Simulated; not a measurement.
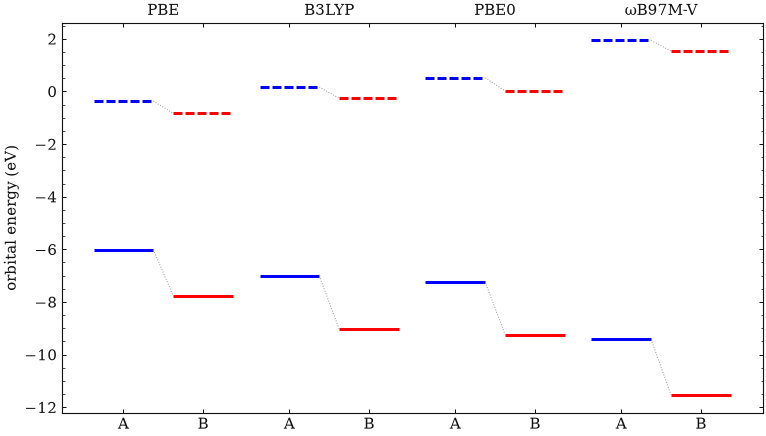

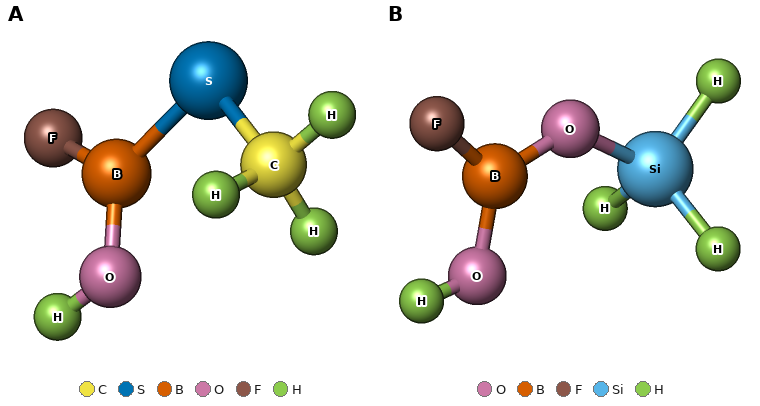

One change: A, CH₄BFOS (SMILES CSB(O)F), becomes B, BSiH₄O₂F (SMILES OB(F)O[SiH3]). CH₃S (bound through S) on B is replaced by SiH₃O (bound through O). HOMO (solid) and LUMO (dashed) computed in def2-TZVPP at PBE0-D4/def2-TZVP geometries, both minima by their frequencies, gas phase. Empty levels above zero depend strongly on the basis.

What does the change do to HOMO and LUMO?

Answer. PBE: the HOMO falls by 1.75 eV, the LUMO falls by 0.47 eV, and the separation goes from 5.65 to 6.93 eV. B3LYP: the HOMO falls by 2.02 eV, the LUMO falls by 0.43 eV, and the separation goes from 7.18 to 8.77 eV. PBE0: the HOMO falls by 1.99 eV, the LUMO falls by 0.50 eV, and the separation goes from 7.76 to 9.25 eV. ωB97M-V: the HOMO falls by 2.12 eV, the LUMO falls by 0.41 eV, and the separation goes from 11.36 to 13.07 eV.

Do the functionals agree on the effect?

Answer. They agree on the direction for both levels; the HOMO shift lies between −2.12 and −1.75 eV and the LUMO shift between −0.50 and −0.41 eV, while the separations themselves differ by up to 6.1 eV between functionals.

Known limits of this run: one conformer of each flexible molecule.
